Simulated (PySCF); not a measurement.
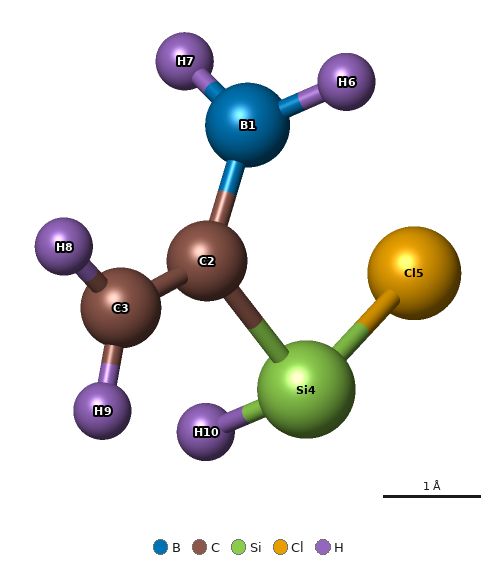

*The structure as given in the input (ball-and-stick view, seen at a tilt; atoms are numbered from 1 in the order of the input).*

Bond lengths as drawn: B–C 1.51 Å, B–H 1.18 Å, Cl–Si 2.26 Å, C–C 1.33 Å, C–H 1.09 Å, C–Si 1.93 Å and H–Si 1.49 Å.

**Excited-state calculation, with input and output: C2H5BClSi (charge −1)**

- system: C2H5BClSi, charge −1
- method: TDDFT (r2SCAN)/6-31G*, RKS (PySCF 2.14.0)

The run did not end well. The geometry comes from this level: GFN2-xTB.

**Input (calc.py)**
```python
from pyscf import gto, dft, tdscf

mol = gto.Mole()
mol.atom = [
    ('B', (-1.397780, 0.081950, -0.186920)),
    ('C', (-0.002400, -0.179510, 0.324990)),
    ('C', (0.506990, -1.109030, 1.127020)),
    ('Si', (1.250660, 1.159110, -0.269870)),
    ('Cl', (0.093760, 2.310270, -1.830540)),
    ('H', (-2.053400, 0.957010, 0.261170)),
    ('H', (-1.839570, -0.538590, -1.092320)),
    ('H', (-0.101350, -1.876580, 1.598300)),
    ('H', (1.564930, -1.158010, 1.364870)),
    ('H', (1.978170, 0.353370, -1.296700)),
]
mol.spin = 0
mol.basis = '6-31g*'
mol.charge = -1
mol.max_memory = 40
mol.verbose = 3
mol.build()

calc0 = dft.RKS(mol)
calc0.xc = 'r2scan'
calc0.grids.level = 4
calc0.direct_scf_tol = 1e-06
calc0.conv_tol = 1e-08
calc0.max_cycle = 60
calc0.kernel()

energy = calc0.e_tot
print('E = %.10f Eh' % energy)

td = tdscf.TDDFT(calc0)
td.nstates = 3
td.kernel()
td.analyze()
roots = td.e * 27.211386
osc = td.oscillator_strength()
print('state   eV      nm      f')
for i, (w, f) in enumerate(zip(roots, osc), 1):
    print('%3d %9.4f %8.1f %9.5f' % (i, w, 1239.842 / w, f))
```

Run on 1 thread of Arm Neoverse V1, 24 GiB of memory available, shared host.

Launched with:
```bash
OMP_NUM_THREADS=1 python calc.py
```

**Log**
```
SCF not converged.
SCF energy = -853.610365760319
E = -853.6103657603 Eh

WARN: Ground state SCF is not converged

Excitation energies (eV)
[2.63901817 3.93345959 4.51896462]

** Singlet excitation energies and oscillator strengths **
state   eV      nm      f
  1    2.6390    469.8   0.05539
  2    3.9335    315.2   0.05259
  3    4.5190    274.4   0.02092
```

**What the run reported**

```json
{"quantity": "outcome", "value": "not converged"}
{"quantity": "total energy", "value": "−853.610366 hartree"}
{"quantity": "basis functions", "value": "88"}
{"quantity": "HOMO", "value": "0.40 eV"}
{"quantity": "LUMO", "value": "2.72 eV"}
{"quantity": "lowest excitation", "value": "2.64 eV"}
{"quantity": "wall time", "value": "9 min"}
{"quantity": "peak memory", "value": "0.76 GiB"}
```

**Diagnosis**

The run did not converge. Its last values are not results.
